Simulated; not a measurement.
# CH5BOSi (SMILES CB1O[SiH2]1): what the fields show

Input

```
crystal:
  periodic: [false, false, false]
  atoms:
    - {symbol: C, position_ang: [-0.539515, 0.926499, -1.228037]}
    - {symbol: B, position_ang: [0.066060, 0.055942, -0.103596]}
    - {symbol: O, position_ang: [1.315404, -0.351968, 0.185032]}
    - {symbol: Si, position_ang: [0.309213, -1.041582, 1.438641]}
    - {symbol: H, position_ang: [0.220026, 1.280788, -1.929275]}
    - {symbol: H, position_ang: [-1.058781, 1.788947, -0.799712]}
    - {symbol: H, position_ang: [-1.295254, 0.358581, -1.778813]}
    - {symbol: H, position_ang: [0.370462, -2.523779, 1.420010]}
    - {symbol: H, position_ang: [0.700985, -0.539526, 2.778550]}
basis:
  gaussian: {orbitals: def2-TZVPP}
hamiltonian: {xc: pbe0, dispersion: d4}
output: {orbitals: {seedname: orbitals}}
```

Run with:

```sh
dft run in.yaml --threads 2 --pin off --events-out ev --progress --plain --max-ram 4352MiB
```

Geometry: PBE0-D4/def2-TZVP.

The calculation used an electronic-structure code, RKS PBE0-D4/def2-TZVPP.

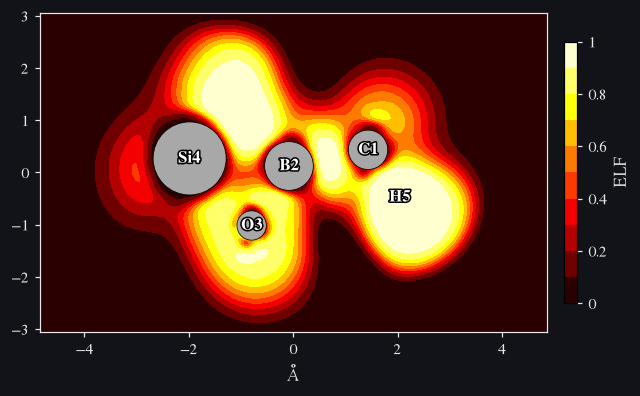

Figure 1. ELF on the plane of atoms C1, B2 and Si4. Grey discs cover the atomic cores.

Q: Interpret the plot.

A:
- The section cuts through C, B, O, Si and H sites.
- B–O (1.35 Å): the ELF peaks at about 0.90 between the atoms (a polar covalent bond).
- C–B (1.55 Å): the ELF peaks at about 0.95 between the atoms (a covalent bond).
- Si–O (1.75 Å): the ELF peaks at about 0.80 between the atoms, as expected for a shared but strongly polarised pair.
- Si–B (1.91 Å): the ELF peaks at about 0.65 between the atoms.
- C–H (1.09 Å): the ELF climbs to about 1 towards the hydrogen, as it does in any bond to H; a covalent bond by its length.
- The ELF also peaks beside O3, away from the bonds: lone-pair regions.

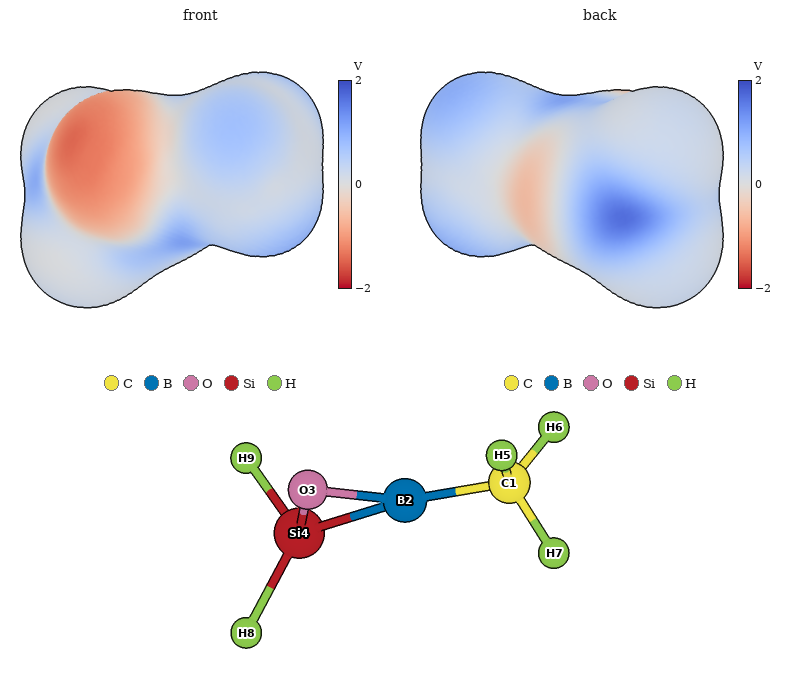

Figure 2. The electrostatic potential painted on the density surface at 0.002 e/bohr³, seen from the front and from behind; red is negative and blue positive. The bare structure is drawn below in the same view.

Q: Where is the surface potential most negative and most positive?

A: The most negative region (about −1.4 V, or −32 kcal/mol for a unit charge) lies over O3, the most positive (about +1.5 V, or +35 kcal/mol for a unit charge) over Si4. O3 is a likely acceptor of a hydrogen bond.

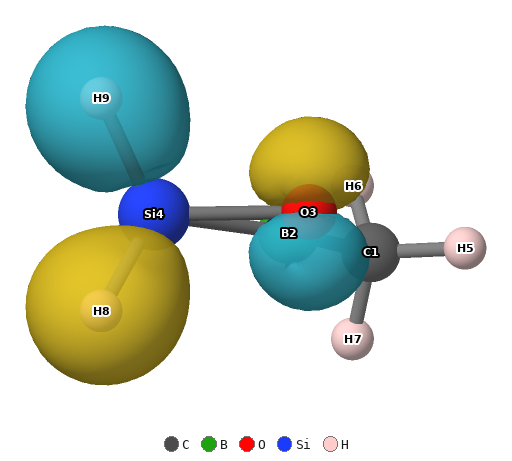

Figure 3. The HOMO−1 at ±0.15 Å⁻³ᐟ² (yellow and cyan are the two phases), seen at an oblique angle.

Q: Describe this orbital and give its energy.

A: By Hirshfeld shares it lies mainly on Si4 (about 30 %), O3 (about 25 %), H8 (about 20 %) and H9 (about 20 %). Its energy is −9.28 eV.

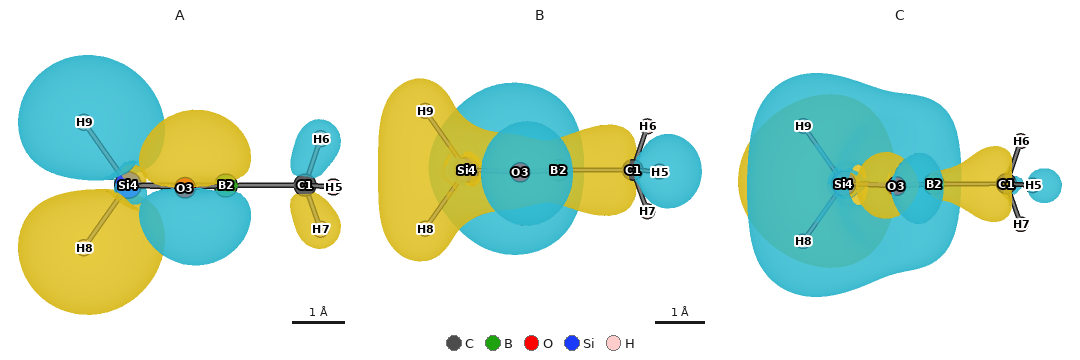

Figure 4. Three frontier orbitals at ±0.06 Å⁻³ᐟ² (yellow and cyan are the two phases), in no order.

Q: Which picture is the HOMO−1, the HOMO and the LUMO?

A: A is the HOMO−1 (−9.28 eV). Its weight (Hirshfeld) is mainly on Si4 (about 30 %), O3 (about 25 %), H8 (about 20 %) and H9 (about 20 %). B is the HOMO (−6.80 eV). By Hirshfeld shares it lies mainly on Si4 (about 40 %), B2 (about 25 %) and O3 (about 20 %). C is the LUMO (−0.59 eV). Its weight (Hirshfeld) is mainly on Si4 (about 60 %), B2 (about 15 %), O3 (about 10 %), H8 (about 5 %) and H9 (about 5 %).

Q: What is the HOMO–LUMO gap?

A: 6.21 eV between the orbital energies.

Cost: the PBE0-D4/def2-TZVPP single point behind this (9 atoms in its input) took 2.3 s of wall time on 2 threads of Arm Neoverse V2. The host was shared, and the program was a development build.
